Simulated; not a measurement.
# BW2: one candidate of a structure search, part 2 of 4

Where does this trial cell of BW2 go when cell and atoms are let free?

DFT PBE, scalar-relativistic, plane waves, PAW. The steps go on from the part before.

## Step 3: A loose first relaxation

input.yaml: that of step 2 with these lines changed.

```diff
@@ -25 +25,6 @@
   eigenvalues: true
+relax:
+  adjacent_minimum: "off"
+  f_tol: 0.04
+  max_steps: 70
+  cell: { stress_tol: 0.4 }
```

Launch:

```console
> dft run input.yaml --threads 1 --pin off --max-ram 2560MiB --backend cpu --events-out ev --progress --plain --runs-dir out
```

Output:

```text
Warning: RAYON_NUM_THREADS=1 ignored (pool sized by the plan → 1); use --threads N
Engine: dft, x86_64-unknown-linux-gnu
Pseudopotentials: kind: paw
Pseudopotential: B, paw, valence charge 3, recommended cutoff 420 eV (normal), B.paw
Pseudopotential: W, paw, valence charge 14, recommended cutoff 420 eV (normal), W.paw
Functional definition: PBE
  parameter kappa = 0.804
  parameter beta = 0.06672455060314922
  exchange = pbe_x(kappa = kappa, mu = beta*pi^2/3)
  correlation = pbe_c(beta = beta)
Crystal: 6 atoms, lattice volume = 97.609 Å³
Basis set: ecut = 420 eV, 1901 PW (Γ), exchange–correlation on 72×72×72 points (8 copies of the dense FFT grid, shifted against one another)
Bands: 38, of which v1, the nominal top of the filled ones, is band 31 counted from 1 (30 counted from 0)
Symmetry: 8 space group operations
Space group: Immm (ITA 71), of the structure as read, at distance tolerance 4.6e-5 Å
k-points: 46 of 216
Non-local potential: B, projectors of the file, l = 0: 2, l = 1: 2, l = 2: 1
Non-local potential: W, projectors of the file, l = 0: 3, l = 1: 2, l = 2: 2, l = 3: 1
PAW form: soft (Blöchl's): semilocal exchange-correlation on the pseudo side does not see the compensation charge
PAW one-centre angular grid: B, 110 points (default); XC on 64 Gauss nodes
PAW one-centre angular grid: W, 590 points (default); XC on 64 Gauss nodes
Initial density: superposition of atomic densities (neutral atoms: chi_scale 0, normalization atom), corrected by the library's trained network
Initial wavefunctions: pseudopotential atomic-orbital guess
Functional: x = pbe(κ = 0.804, μ = 0.2195149727645171), c = pbe(β = 0.06672455060314922)
SCF iter   1: F=—  HF=-41842.384469 eV  |F-HF|=—  |Δ(HF+E_count)|=         —  Δρ=8.25e-3  dr2=4.90e-2  ethr=1.77e-3  ⟨swp⟩=5.3  Hψ=6998  notcnv=0
preconditioner: auto → Kerker (q_TF=auto, 2.530 Å⁻¹)  [metal: Δε(μ)=0.006 eV  Ē_g=4.948 eV  σ=0.100 eV  W_gap=0.03  n_scr=26 (ndim 8)  ℏωp=20.6 eV  f_vac=0.000  D(μ)=4.95/eV (n_scr^D=58)]
SCF iter   2: F=—  HF=-41842.379024 eV  |F-HF|=—  |Δ(HF+E_count)|=   5.44e-3  Δρ=4.78e-3  dr2=1.88e-2  ethr=7.90e-5  ⟨swp⟩=1.0  Hψ=2117  notcnv=0
SCF iter   3: F=—  HF=-41842.375895 eV  |F-HF|=—  |Δ(HF+E_count)|=   3.13e-3  Δρ=6.21e-4  dr2=4.11e-4  ethr=3.04e-5  ⟨swp⟩=2.0  Hψ=2344  notcnv=0
SCF iter   4: F=—  HF=-41842.375873 eV  |F-HF|=—  |Δ(HF+E_count)|=   2.22e-5  Δρ=1.47e-4  dr2=2.74e-5  ethr=6.63e-7  ⟨swp⟩=2.3  Hψ=2434  notcnv=0
SCF iter   5: F=—  HF=-41842.375873 eV  |F-HF|=—  |Δ(HF+E_count)|=   3.39e-7  Δρ=3.68e-5  dr2=1.47e-6  ethr=4.42e-8  ⟨swp⟩=2.0  Hψ=2313  notcnv=0
SCF iter   6: F=-41842.375874 eV  HF=-41842.375874 eV  |F-HF|=1.47e-8  |Δ(HF+E_count)|=   4.54e-7  Δρ=8.27e-6  dr2=8.56e-8  ethr=1.61e-10  ⟨swp⟩=8.1  Hψ=8263  notcnv=0
SCF 1 converged in 6 iterations: F = -41842.375874 eV  dr2 = 8.56e-8
relax step   1: F+E_penalty+E_count = -41842.37587390 eV  Δ(F+E_penalty+E_count) = +0.000e0 eV  max|allowed force component| = 3.844e-1 eV/Å  Δτ_max = 0.0000 Å  P = +1.077 GPa  Ω = 97.609 Å³  (6 SCF iters, dr2 threshold 1.00e-7 eV, accepted)
Crystal: 6 atoms, lattice volume = 97.738 Å³
Basis set: ecut = 420 eV, 1907 PW (Γ), exchange–correlation on 72×72×72 points (8 copies of the dense FFT grid, shifted against one another)
Initial density: handed on by an earlier stage of this run
Initial wavefunctions: those handed on with the density
iter 1 solved again at ethr=2.20e-4 eV; its pass at ethr=3.10e-3 eV (dr2=1.36e-1 eV) is discarded
SCF iter   1: F=—  HF=-41843.157852 eV  |F-HF|=—  |Δ(HF+E_count)|=         —  Δρ=9.64e-3  dr2=1.36e-1  ethr=2.20e-4  ⟨swp⟩=1.2  Hψ=10171  notcnv=0
preconditioner: auto → Kerker (q_TF=auto, 2.529 Å⁻¹)  [metal: Δε(μ)=0.004 eV  Ē_g=4.908 eV  σ=0.100 eV  W_gap=0.02  n_scr=26 (ndim 8)  ℏωp=20.6 eV  f_vac=0.000  D(μ)=5.18/eV (n_scr^D=58)]
SCF iter   2: F=—  HF=-41843.138426 eV  |F-HF|=—  |Δ(HF+E_count)|=   1.94e-2  Δρ=5.26e-3  dr2=3.77e-2  ethr=2.19e-4  ⟨swp⟩=1.3  Hψ=1780  notcnv=0
SCF iter   3: F=—  HF=-41843.131225 eV  |F-HF|=—  |Δ(HF+E_count)|=   7.20e-3  Δρ=7.47e-4  dr2=6.70e-4  ethr=6.08e-5  ⟨swp⟩=2.0  Hψ=2359  notcnv=0
SCF iter   4: F=—  HF=-41843.131204 eV  |F-HF|=—  |Δ(HF+E_count)|=   2.14e-5  Δρ=1.90e-4  dr2=7.59e-5  ethr=1.08e-6  ⟨swp⟩=2.0  Hψ=2396  notcnv=0
SCF iter   5: F=—  HF=-41843.131197 eV  |F-HF|=—  |Δ(HF+E_count)|=   7.12e-6  Δρ=5.05e-5  dr2=4.70e-6  ethr=1.22e-7  ⟨swp⟩=2.0  Hψ=2385  notcnv=0
SCF iter   6: F=-41843.131197 eV  HF=-41843.131197 eV  |F-HF|=6.02e-9  |Δ(HF+E_count)|=   1.61e-7  Δρ=1.31e-5  dr2=1.98e-7  ethr=9.68e-10  ⟨swp⟩=7.8  Hψ=7566  notcnv=0
SCF 2 converged in 6 iterations: F = -41843.131197 eV  dr2 = 1.98e-7
relax step   2: F+E_penalty+E_count = -41843.13119665 eV  Δ(F+E_penalty+E_count) = -7.553e-1 eV  max|allowed force component| = 6.269e-2 eV/Å  Δτ_max = 0.0090 Å  P = -2.883 GPa  Ω = 97.738 Å³  energy of the carried Pulay correction = -6.895e-5 eV  (6 SCF iters, dr2 threshold 6.00e-7 eV, accepted)
Crystal: 6 atoms, lattice volume = 93.915 Å³
Basis set: ecut = 420 eV, 1835 PW (Γ), exchange–correlation on 72×72×72 points (8 copies of the dense FFT grid, shifted against one another)
iter 1 solved again at ethr=3.10e-4 eV; its pass at ethr=3.10e-3 eV (dr2=1.92e-1 eV) is discarded
SCF iter   1: F=—  HF=-41843.490784 eV  |F-HF|=—  |Δ(HF+E_count)|=         —  Δρ=1.02e-2  dr2=1.92e-1  ethr=3.10e-4  ⟨swp⟩=1.2  Hψ=10175  notcnv=0
preconditioner: auto → Kerker (q_TF=auto, 2.546 Å⁻¹)  [metal: Δε(μ)=0.017 eV  Ē_g=5.054 eV  σ=0.100 eV  W_gap=0.10  n_scr=26 (ndim 8)  ℏωp=21.0 eV  f_vac=0.000  D(μ)=4.59/eV (n_scr^D=42)]
SCF iter   2: F=—  HF=-41843.459974 eV  |F-HF|=—  |Δ(HF+E_count)|=   3.08e-2  Δρ=5.30e-3  dr2=5.12e-2  ethr=3.10e-4  ⟨swp⟩=1.3  Hψ=1771  notcnv=0
SCF iter   3: F=—  HF=-41843.448029 eV  |F-HF|=—  |Δ(HF+E_count)|=   1.19e-2  Δρ=7.48e-4  dr2=9.96e-4  ethr=8.25e-5  ⟨swp⟩=2.0  Hψ=2348  notcnv=0
SCF iter   4: F=—  HF=-41843.447828 eV  |F-HF|=—  |Δ(HF+E_count)|=   2.01e-4  Δρ=1.91e-4  dr2=4.19e-5  ethr=1.61e-6  ⟨swp⟩=2.0  Hψ=2511  notcnv=0
SCF iter   5: F=—  HF=-41843.447823 eV  |F-HF|=—  |Δ(HF+E_count)|=   4.34e-6  Δρ=3.73e-5  dr2=1.79e-6  ethr=6.75e-8  ⟨swp⟩=2.0  Hψ=2370  notcnv=0
SCF iter   6: F=-41843.447823 eV  HF=-41843.447823 eV  |F-HF|=4.78e-8  |Δ(HF+E_count)|=   7.26e-8  Δρ=9.75e-6  dr2=1.58e-7  ethr=9.68e-10  ⟨swp⟩=7.7  Hψ=6935  notcnv=0
the search or the solves at the SCF's close seem to have found levels that the self-consistency loop had missed (the run counts 2). By its estimate they hold under 1e-12 electrons; where the run keeps them, the occupations were computed again with them
SCF 3 converged in 6 iterations: F = -41843.447823 eV  dr2 = 1.58e-7
relax step   3: F+E_penalty+E_count = -41843.44782329 eV  Δ(F+E_penalty+E_count) = -3.166e-1 eV  max|allowed force component| = 3.535e-1 eV/Å  Δτ_max = 0.0022 Å  P = +2.613 GPa  Ω = 93.915 Å³  energy of the carried Pulay correction = +2.000e-3 eV  (6 SCF iters, dr2 threshold 6.00e-7 eV, accepted)
Crystal: 6 atoms, lattice volume = 94.187 Å³
Basis set: ecut = 420 eV, 1843 PW (Γ), exchange–correlation on 72×72×72 points (8 copies of the dense FFT grid, shifted against one another)
iter 1 solved again at ethr=8.51e-5 eV; its pass at ethr=3.10e-3 eV (dr2=5.28e-2 eV) is discarded
SCF iter   1: F=—  HF=-41843.553752 eV  |F-HF|=—  |Δ(HF+E_count)|=         —  Δρ=5.91e-3  dr2=5.39e-2  ethr=8.51e-5  ⟨swp⟩=1.6  Hψ=9615  notcnv=0
preconditioner: auto → Kerker (q_TF=auto, 2.545 Å⁻¹)  [metal: Δε(μ)=0.014 eV  Ē_g=4.975 eV  σ=0.100 eV  W_gap=0.08  n_scr=26 (ndim 8)  ℏωp=21.0 eV  f_vac=0.000  D(μ)=3.76/eV (n_scr^D=26)]
SCF iter   2: F=—  HF=-41843.544894 eV  |F-HF|=—  |Δ(HF+E_count)|=   8.86e-3  Δρ=3.32e-3  dr2=1.71e-2  ethr=8.51e-5  ⟨swp⟩=1.2  Hψ=1765  notcnv=0
SCF iter   3: F=—  HF=-41843.540456 eV  |F-HF|=—  |Δ(HF+E_count)|=   4.44e-3  Δρ=4.90e-4  dr2=3.64e-4  ethr=2.76e-5  ⟨swp⟩=2.0  Hψ=2393  notcnv=0
SCF iter   4: F=—  HF=-41843.540380 eV  |F-HF|=—  |Δ(HF+E_count)|=   7.55e-5  Δρ=1.41e-4  dr2=2.81e-5  ethr=5.88e-7  ⟨swp⟩=2.0  Hψ=2433  notcnv=0
SCF iter   5: F=—  HF=-41843.540378 eV  |F-HF|=—  |Δ(HF+E_count)|=   2.70e-6  Δρ=2.71e-5  dr2=1.32e-6  ethr=4.53e-8  ⟨swp⟩=2.0  Hψ=2356  notcnv=0
SCF iter   6: F=-41843.540378 eV  HF=-41843.540378 eV  |F-HF|=2.14e-8  |Δ(HF+E_count)|=   5.36e-8  Δρ=7.55e-6  dr2=7.94e-8  ethr=9.68e-10  ⟨swp⟩=7.4  Hψ=6905  notcnv=0
SCF 4 converged in 6 iterations: F = -41843.540378 eV  dr2 = 7.94e-8
relax step   4: F+E_penalty+E_count = -41843.54037760 eV  Δ(F+E_penalty+E_count) = -9.255e-2 eV  max|allowed force component| = 3.707e-1 eV/Å  Δτ_max = 0.0223 Å  P = +0.119 GPa  Ω = 94.187 Å³  energy of the carried Pulay correction = +1.851e-3 eV  (6 SCF iters, dr2 threshold 6.00e-7 eV, accepted)
Crystal: 6 atoms, lattice volume = 94.226 Å³
iter 1 solved again at ethr=1.92e-5 eV; its pass at ethr=3.10e-3 eV (dr2=1.19e-2 eV) is discarded
SCF iter   1: F=—  HF=-41843.556047 eV  |F-HF|=—  |Δ(HF+E_count)|=         —  Δρ=2.80e-3  dr2=1.23e-2  ethr=1.92e-5  ⟨swp⟩=2.1  Hψ=7228  notcnv=0
preconditioner: auto → Kerker (q_TF=auto, 2.544 Å⁻¹)  [metal: Δε(μ)=0.008 eV  Ē_g=4.964 eV  σ=0.100 eV  W_gap=0.04  n_scr=26 (ndim 8)  ℏωp=21.0 eV  f_vac=0.000  D(μ)=3.53/eV (n_scr^D=26)]
SCF iter   2: F=—  HF=-41843.553630 eV  |F-HF|=—  |Δ(HF+E_count)|=   2.42e-3  Δρ=1.60e-3  dr2=4.12e-3  ethr=1.92e-5  ⟨swp⟩=1.6  Hψ=1841  notcnv=0
SCF iter   3: F=—  HF=-41843.552333 eV  |F-HF|=—  |Δ(HF+E_count)|=   1.30e-3  Δρ=1.48e-4  dr2=3.24e-5  ethr=6.64e-6  ⟨swp⟩=2.0  Hψ=2375  notcnv=0
SCF iter   4: F=—  HF=-41843.552327 eV  |F-HF|=—  |Δ(HF+E_count)|=   6.91e-6  Δρ=4.64e-5  dr2=2.72e-6  ethr=5.23e-8  ⟨swp⟩=2.0  Hψ=2427  notcnv=0
iter 5 did not close the SCF: its close was put off for the readings that it lacked (scf_convergence_deferred on its scf_iter line)
SCF iter   5: F=-41843.552326 eV  HF=-41843.552326 eV  |F-HF|=4.17e-8  |Δ(HF+E_count)|=   3.99e-7  Δρ=9.15e-6  dr2=1.47e-7  ethr=4.39e-9  ⟨swp⟩=2.1  Hψ=2325  notcnv=0
SCF iter   6: F=-41843.552326 eV  HF=-41843.552326 eV  |F-HF|=1.12e-9  |Δ(HF+E_count)|=   6.11e-9  Δρ=2.77e-6  dr2=9.71e-9  ethr=2.37e-10  ⟨swp⟩=3.4  Hψ=6242  notcnv=0
SCF 5 converged in 6 iterations: F = -41843.552326 eV  dr2 = 9.71e-9
relax step   5: F+E_penalty+E_count = -41843.55232616 eV  Δ(F+E_penalty+E_count) = -1.195e-2 eV  max|allowed force component| = 1.103e-1 eV/Å  Δτ_max = 0.0238 Å  P = -0.313 GPa  Ω = 94.226 Å³  energy of the carried Pulay correction = +1.829e-3 eV  (6 SCF iters, dr2 threshold 6.00e-7 eV, accepted)
Crystal: 6 atoms, lattice volume = 94.025 Å³
iter 1 solved again at ethr=9.33e-6 eV; its pass at ethr=3.10e-3 eV (dr2=5.78e-3 eV) is discarded
SCF iter   1: F=—  HF=-41843.555996 eV  |F-HF|=—  |Δ(HF+E_count)|=         —  Δρ=1.79e-3  dr2=5.95e-3  ethr=9.33e-6  ⟨swp⟩=2.8  Hψ=8061  notcnv=0
preconditioner: auto → Kerker (q_TF=auto, 2.545 Å⁻¹)  [metal: Δε(μ)=0.013 eV  Ē_g=4.973 eV  σ=0.100 eV  W_gap=0.08  n_scr=26 (ndim 8)  ℏωp=21.0 eV  f_vac=0.000  D(μ)=3.49/eV (n_scr^D=26)]
SCF iter   2: F=—  HF=-41843.554921 eV  |F-HF|=—  |Δ(HF+E_count)|=   1.07e-3  Δρ=9.69e-4  dr2=1.78e-3  ethr=9.33e-6  ⟨swp⟩=1.6  Hψ=1911  notcnv=0
SCF iter   3: F=—  HF=-41843.554391 eV  |F-HF|=—  |Δ(HF+E_count)|=   5.31e-4  Δρ=1.24e-4  dr2=3.51e-5  ethr=2.87e-6  ⟨swp⟩=2.0  Hψ=2335  notcnv=0
SCF iter   4: F=—  HF=-41843.554381 eV  |F-HF|=—  |Δ(HF+E_count)|=   9.50e-6  Δρ=4.05e-5  dr2=1.77e-6  ethr=5.66e-8  ⟨swp⟩=2.0  Hψ=2368  notcnv=0
iter 5 did not close the SCF: its close was put off for the readings that it lacked (scf_convergence_deferred on its scf_iter line)
SCF iter   5: F=-41843.554381 eV  HF=-41843.554381 eV  |F-HF|=5.68e-9  |Δ(HF+E_count)|=   2.91e-7  Δρ=7.36e-6  dr2=6.93e-8  ethr=2.85e-9  ⟨swp⟩=2.0  Hψ=2427  notcnv=0
SCF iter   6: F=-41843.554381 eV  HF=-41843.554381 eV  |F-HF|=4.07e-10  |Δ(HF+E_count)|=   3.44e-9  Δρ=1.89e-6  dr2=3.63e-9  ethr=1.12e-10  ⟨swp⟩=3.1  Hψ=5951  notcnv=0
SCF 6 converged in 6 iterations: F = -41843.554381 eV  dr2 = 3.63e-9
relax step   6: F+E_penalty+E_count = -41843.55438096 eV  Δ(F+E_penalty+E_count) = -2.055e-3 eV  max|allowed force component| = 5.813e-3 eV/Å  Δτ_max = 0.0132 Å  P = +0.052 GPa  Ω = 94.025 Å³  energy of the carried Pulay correction = +1.940e-3 eV  (6 SCF iters, dr2 threshold 6.00e-7 eV, accepted)
Initial wavefunctions: pseudopotential atomic-orbital guess (no wavefunctions were taken with the density)
iter 1 solved again at ethr=1.99e-8 eV; its pass at ethr=3.10e-3 eV (dr2=1.23e-5 eV) is discarded
SCF iter   1: F=—  HF=-41843.556231 eV  |F-HF|=—  |Δ(HF+E_count)|=         —  Δρ=3.02e-4  dr2=6.87e-6  ethr=1.99e-8  ⟨swp⟩=4.0  Hψ=12595  notcnv=0
preconditioner: auto → Kerker (q_TF=auto, 2.545 Å⁻¹)  [metal: Δε(μ)=0.013 eV  Ē_g=4.968 eV  σ=0.100 eV  W_gap=0.07  n_scr=26 (ndim 8)  ℏωp=21.0 eV  f_vac=0.000  D(μ)=3.48/eV (n_scr^D=26)]
SCF iter   2: F=—  HF=-41843.556312 eV  |F-HF|=—  |Δ(HF+E_count)|=   8.12e-5  Δρ=1.58e-4  dr2=1.87e-6  ethr=1.11e-8  ⟨swp⟩=1.1  Hψ=1751  notcnv=0
SCF iter   3: F=—  HF=-41843.556341 eV  |F-HF|=—  |Δ(HF+E_count)|=   2.88e-5  Δρ=5.70e-6  dr2=7.97e-9  ethr=3.02e-9  ⟨swp⟩=2.0  Hψ=2424  notcnv=0
iter 4 did not close the SCF: its close was put off for the readings that it lacked (scf_convergence_deferred on its scf_iter line)
SCF iter   4: F=-41843.556341 eV  HF=-41843.556341 eV  |F-HF|=1.31e-10  |Δ(HF+E_count)|=   8.69e-9  Δρ=6.46e-7  dr2=1.79e-10  ethr=1.29e-11  ⟨swp⟩=2.1  Hψ=3011  notcnv=0
iter 5 did not close the SCF: its close was put off for the readings that it lacked (scf_convergence_deferred on its scf_iter line)
SCF iter   5: F=-41843.556341 eV  HF=-41843.556341 eV  |F-HF|=2.18e-11  |Δ(HF+E_count)|=  1.75e-10  Δρ=1.10e-7  dr2=1.08e-11  ethr=1.00e-12  ⟨swp⟩=1.0  Hψ=1748  notcnv=0
SCF iter   6: F=-41843.556341 eV  HF=-41843.556341 eV  |F-HF|=1.46e-11  |Δ(HF+E_count)|=  7.28e-12  Δρ=2.80e-8  dr2=1.20e-12  ethr=1.00e-12  ⟨swp⟩=2.4  Hψ=4265  notcnv=0
SCF 7 converged in 6 iterations: F = -41843.556341 eV  dr2 = 1.20e-12
relax step   7: F+E_penalty+E_count = -41843.55634053 eV  Δ(F+E_penalty+E_count) = -1.960e-3 eV  max|allowed force component| = 3.812e-3 eV/Å  Δτ_max = 0.0000 Å  P = +0.057 GPa  Ω = 94.025 Å³  stress off target by 9.61e-2 GPa  SCF on the basis re-selected at this cell (its energy is not comparable with the rows above)  (6 SCF iters)
basis re-selected at this cell: Δ(F+E_penalty+E_count) = -1.960e-3 eV, ΔP = +0.005 GPa vs the last step (what re-selecting the basis moved, of the pressure what is left beyond the Pulay correction that the steps carried, after the strain that the cell walked since its last selection, with what the two solves' SCF thresholds leave and, on support functions, any second-order correction that the steps lacked; it is no measure of the basis error at this ecutwfc). This SCF's stress stands 9.61e-2 GPa from its target on what of the cell is left free (relax.cell.stress_tol is 4.00e-1 GPa) and its largest allowed force component is 3.81e-3 eV/Å (relax.f_tol is 4.00e-2 eV/Å): within both
SCF converged after 6 iterations
Free energy (F): -41843.556341 eV
Harris-Foulkes:  -41843.556341 eV  (|F-HF|=1.46e-11)
Internal energy: -41843.538947 eV  (E = F + TS)
E sigma→0 (E₀):  -41843.547644 eV
Entropy (-TS):   -0.017394 eV (-2.899 meV/atom)
Fermi energy:    15.859312 eV
--- Per-component energies (eV) ---
  E_band       = -626.152555
  E_kinetic    = 1887.394390
  E_local      = -3623.524428  (includes V_loc(G=0)·N_el)
  E_nonlocal   = 34.602796
  E_hartree    = 1301.979473
  E_xc         = -1124.910852
  E_vxc        = -1022.108848  (∫ρ·V_xc dr)
  E_paw        = -34408.433765  (= ΣΔE_a)
  E_vpaw       = -506.475144  (= ΣTr[D̂ρ^β])
  E_aug_tail   = -0.000230  (compensation charges beyond the density's cutoff)
  E_ewald      = -5910.646330
  E_smearing   = -0.017394  (= −TS)
  E_closure    = 0.000000  (closes the sum)
  Σ components = -41843.556341   (vs F -41843.556341, Δ=0.00e0)
--- Forces (eV/Å), atoms counted from 1 ---
  atom   1  B     -0.00381235     0.00000000    -0.00000000
  atom   2  B      0.00381235     0.00000000     0.00000000
  atom   3  W     -0.00000000     0.00000000    -0.00000000
  atom   4  W      0.00000000     0.00000000    -0.00000000
  atom   5  W      0.00000000     0.00000000     0.00000000
  atom   6  W      0.00000000     0.00000000     0.00000000
  max |Σ_I F_I| component: 5.68e-29 eV/Å
--- Stress (GPa, compression-positive) ---
        0.024031      -0.000000      -0.000000
       -0.000000       0.096107       0.000000
       -0.000000       0.000000       0.050567
  P = ⅓ Tr σ = 0.0569 GPa (0.569 kbar)
--- Band table (eV; the first three rows and the last of 46) ---
  k-point 0: bands = ["-58.0416", "-57.9717", "-57.9391", "-57.8817", "-22.9464", "-22.8327", "-22.7665", "-22.6349", "-22.3345", "-22.2891", "-22.2742", "-22.0469", "-21.8286", "-21.7040", "-21.6871", "-21.5925", "4.5051", "9.4144", "10.4594", "10.9995", "11.5406", "12.1909", "12.3782", "12.4102", "12.4256", "12.7300", "13.9861", "14.0317", "14.4527", "15.2703", "16.7588", "17.4386", "17.6080", "17.8397", "18.2285", "18.7636", "18.8482", "18.8736"]
  k-point 1: bands = ["-58.0308", "-57.9697", "-57.9415", "-57.8924", "-22.8611", "-22.7654", "-22.6951", "-22.5905", "-22.3333", "-22.2909", "-22.2571", "-22.0647", "-21.8875", "-21.7762", "-21.7718", "-21.6829", "4.7791", "9.5022", "10.7715", "11.0318", "11.5592", "11.8059", "12.5145", "12.5494", "12.5561", "13.3645", "13.6350", "14.2402", "14.5933", "15.4768", "16.1587", "17.1029", "17.2395", "17.7756", "18.1318", "18.2814", "18.4789", "18.8772"]
  k-point 2: bands = ["-58.0015", "-57.9641", "-57.9478", "-57.9215", "-22.6277", "-22.5792", "-22.4991", "-22.4703", "-22.3289", "-22.2900", "-22.2098", "-22.1216", "-22.0431", "-21.9926", "-21.9697", "-21.9227", "5.4677", "9.0825", "10.9213", "11.3224", "11.6422", "12.3426", "12.7624", "12.8817", "13.4102", "13.9139", "13.9762", "14.5953", "14.7006", "15.4703", "15.8918", "16.3607", "16.4438", "16.9966", "17.4580", "17.4820", "17.8915", "17.9631"]
  k-point 45: bands = ["-58.0361", "-57.9772", "-57.9443", "-57.8765", "-22.9687", "-22.8135", "-22.7897", "-22.6140", "-22.4397", "-22.1952", "-22.1721", "-22.1410", "-21.8152", "-21.7167", "-21.6770", "-21.6015", "7.3561", "8.2737", "8.3253", "9.6051", "11.3176", "11.9280", "12.4392", "12.8810", "13.0674", "13.3038", "13.3392", "13.8814", "14.5276", "15.1320", "16.3703", "16.8983", "16.9983", "18.0556", "18.1122", "18.2427", "18.2661", "18.6813"]
--- Relaxed structure (6 steps of the walk, 6 accepted, 1 SCFs on fresh bases) ---
  F+E_penalty+E_count = -41843.55634053 eV   max|allowed force component| = 3.812e-3 eV/Å   (the final SCF, on the basis selected at the relaxed cell)
  cell:  # Å, volume = 94.0251 Å³
    - [-2.6316694969885086, 2.72558674116197, 3.2771213966131465]
    - [2.6316694969885086, -2.72558674116197, 3.2771213966131465]
    - [2.6316694969885086, 2.72558674116197, -3.2771213966131465]
  atoms:
    - { symbol: B, position: [1.3314612683365409e-36, 0.8277330475458435, 0.8277330475458435] }
    - { symbol: B, position: [2.752629016719143e-35, 0.17226695245415652, 0.17226695245415652] }
    - { symbol: W, position: [-5.551115123125783e-17, -5.551115123125783e-17, 0.5] }
    - { symbol: W, position: [0.5, 5.551115123125783e-17, 0.0] }
    - { symbol: W, position: [5.551115123125783e-17, 0.5, 0.0] }
    - { symbol: W, position: [0.5, 0.5, 0.5] }
```

Run time: 3 min. Hardware: 1 thread of Intel Xeon at 2.50GHz (Skylake/Cascade Lake), shared host; peak memory 0.47 GiB.

Step by step:

| step | E - E(step 1) (eV/cell) | largest force component (eV/Å) | pressure (GPa) | volume (Å³) |
| --- | --- | --- | --- | --- |
| 1 | 0.0000 | 0.3844 | 1.08 | 97.61 |
| 2 | -0.7553 | 0.0627 | -2.88 | 97.74 |
| 3 | -1.0719 | 0.3535 | 2.61 | 93.91 |
| 4 | -1.1645 | 0.3707 | 0.12 | 94.19 |
| 5 | -1.1765 | 0.1103 | -0.31 | 94.23 |
| 6 | -1.1785 | 0.0058 | 0.05 | 94.03 |
| 7 | -1.1805 | 0.0038 | 0.06 | 94.03 |

Step 1 is the start. Step 7 repeats the geometry before it on a plane-wave basis chosen anew for that cell, so its energy need not be comparable with the rows above.

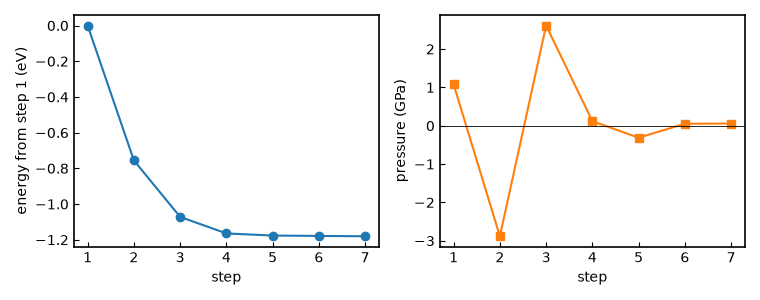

Energy and pressure along the relaxation.

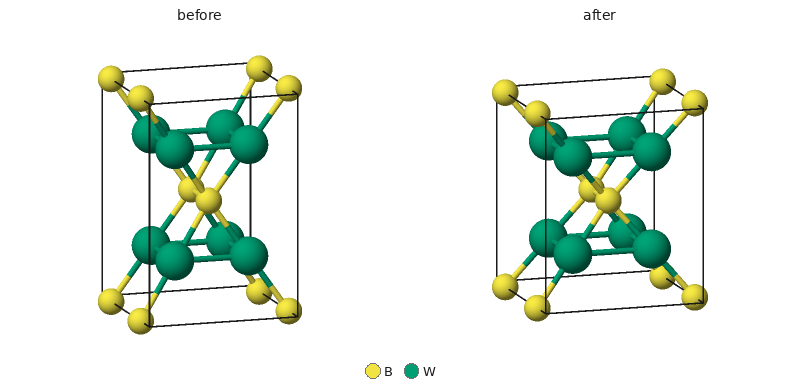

The structure before (left) and after (right) the relaxation, drawn at the same scale.

Lengths and angles in the start's conventional setting:

|  | before | after | change |
| --- | --- | --- | --- |
| a (Å) | 5.069 | 5.263 | +3.8 % |
| b (Å) | 5.129 | 5.451 | +6.3 % |
| c (Å) | 7.509 | 6.554 | -12.7 % |
| volume (Å³/atom) | 16.27 | 15.67 | -3.7 % |
| shortest distance (Å) | 1.887 | 1.813 | -3.9 % |
| space group (0.01 Å) | Immm | Immm | same |

Forces and stress were held to the start's 8 operations: a distortion of lower symmetry was not tested.

(Part 2 of 4 ends here.)
